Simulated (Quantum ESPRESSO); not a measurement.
# Band gap under strain: 1T-CaF₂ monolayer

Runs of 1T-CaF₂ monolayer, by PBE in Quantum ESPRESSO; each point is a run of its own.

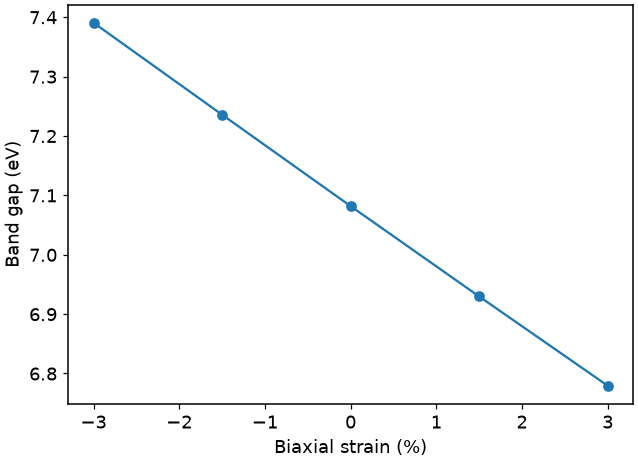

The gap is 7.08 eV in the starting cell, from which the strain counts, 7.39 eV at −3 % and 6.78 eV at +3 %. The gaps are taken between the mesh's k-points, so a finer mesh can make them a little smaller.

| Biaxial strain (%) | Band gap (eV) |
| --- | --- |
| −3 | 7.39 |
| −1.5 | 7.24 |
| 0 | 7.08 |
| 1.5 | 6.93 |
| 3 | 6.78 |

Values given without a source come from calculations.

Measured cost: 3.7 min on 2 MPI ranks of Intel Xeon Platinum 8375C at 2.90GHz (Ice Lake), shared host (Quantum ESPRESSO, whole script of 5 runs, PBE, CaF2, k-mesh 12×12×1, cutoff 40 Ry).

[This study's Quantum ESPRESSO runs used version 7.5.]
